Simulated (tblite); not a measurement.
# Run report: Al2H6O2, energy and gradient calculation

Al2H6O2, computed with GFN2-xTB, U-SCC, ALPB solvent octanol (tblite 0.8.0).

The geometry comes from this level: GFN2-xTB.

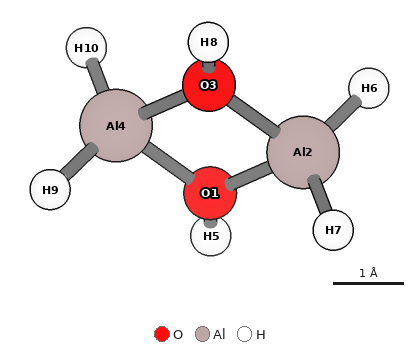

Figure 1. The input geometry (ball-and-stick view, seen at a tilt; atoms are numbered from 1 in the order of the input). Sticks mark near contacts. Bond lengths as drawn: Al–H 1.54 Å, Al–O 1.84 Å and H–O 0.96 Å.

Input (job.py):
```python
import json
import numpy as np
from ase.io.zmatrix import parse_zmatrix
from tblite.ase import TBLite
from ase.units import kJ, mol as mol_
from ase.units import Debye

system = parse_zmatrix("""
O
Al 1 1.837997
O 2 1.836417 1 82.8184
Al 1 1.836382 2 97.18184 3 0.1135
H 1 0.956584 4 131.49063 3 -179.88924
H 2 1.538013 3 110.16672 4 108.60286
H 2 1.537875 6 125.46432 1 135.18947
H 3 0.956739 2 131.52466 7 70.89186
H 4 1.537981 1 110.19507 5 71.39315
H 4 1.537618 9 125.51545 3 -135.09645
""")
start = system.get_positions()

system.calc = TBLite(
    method="GFN2-xTB",
    accuracy=3,
    max_iterations=100,
    spin_polarization=0.5,
    solvation=("alpb", "octanol"),
)
print(f"E: {system.get_potential_energy() / (kJ / mol_):.6f} kJ/mol")
print(f"Dipole: {np.linalg.norm(system.get_dipole_moment()) / Debye:.4f} D")
for a, q in zip(system, system.get_charges()):
    print(f"{a.symbol}{a.index + 1} {q:+.4f}")
print("Forces (eV/angstrom):")
for a, F in zip(system, system.get_forces()):
    print(f"{a.symbol:<2} {F[0]:11.6f} {F[1]:11.6f} {F[2]:11.6f}")
json.dump(dict(energy=system.get_potential_energy(), forces=system.get_forces().tolist(), dipole=system.get_dipole_moment().tolist(), charges=system.get_charges().tolist(),
               symbols=system.get_chemical_symbols(), start=start.tolist(), final=system.positions.tolist()), open("results.json", "w"))
```

Command:
```bash
python job.py
```

The program's output:
```
------------------------------------------------------------
  cycle        total energy    energy error   density error
------------------------------------------------------------
      1     -13.35196457646  -1.3425650E+01   5.1962120E-01
      2     -13.51999699054  -1.6803241E-01   2.8308582E-01
      3     -13.54161614605  -2.1619156E-02   1.2976880E-01
      4     -13.55311936151  -1.1503215E-02   9.1451422E-02
      5     -13.56241212417  -9.2927627E-03   5.8038977E-03
      6     -13.56249798059  -8.5856426E-05   3.0654729E-03
      7     -13.56250117204  -3.1914466E-06   1.2002539E-03
      8     -13.56250137812  -2.0608232E-07   2.9139333E-04
      9     -13.56250140380  -2.5680272E-08   1.2794876E-04
     10     -13.56250142456  -2.0756129E-08   1.3530538E-05
------------------------------------------------------------

 total:                                   0.008 sec
E: -35608.342591 kJ/mol
Dipole: 0.0082 D
O1 -0.4054
Al2 +0.4665
O3 -0.4055
Al4 +0.4665
H5 +0.3692
H6 -0.2151
H7 -0.2152
H8 +0.3691
H9 -0.2152
H10 -0.2149
Forces (eV/angstrom):
O     0.123677    0.132549   -0.001404
Al   -0.252540    0.223909   -0.000702
O    -0.119612   -0.127822   -0.000788
Al    0.257320   -0.222806    0.004653
H    -0.152524   -0.172979    0.001349
H     0.066934   -0.058992   -0.038469
H     0.065574   -0.059981    0.039792
H     0.148321    0.166676   -0.000654
H    -0.067867    0.058202    0.038123
H    -0.069282    0.061245   -0.041900
```

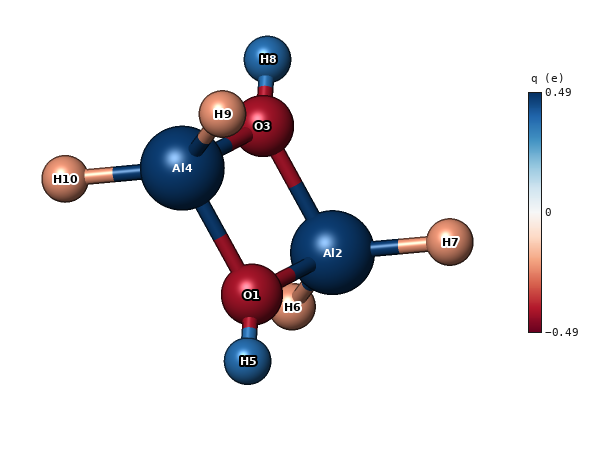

Figure 2. Mulliken charges, as the colour of each atom (ball-and-stick view, seen at a tilt; atoms are numbered from 1 in the order of the input). By element: O −0.41, Al +0.47 and H −0.22 to +0.37 e.

Results in brief:

- outcome: converged
- total energy: −13.562501 hartree
- largest force: 0.340 eV/Å
- dipole moment: 0.01 D
- hardware: 1 thread of Intel Xeon @ 2.50GHz (Skylake/Cascade Lake), 176 GiB of memory available, shared host
- wall time: 0.72 s
- peak memory: 0.11 GiB

Remarks:

Settings chosen away from the usual ones: accuracy; max_iter; solvent; solvent_model; spinpol.
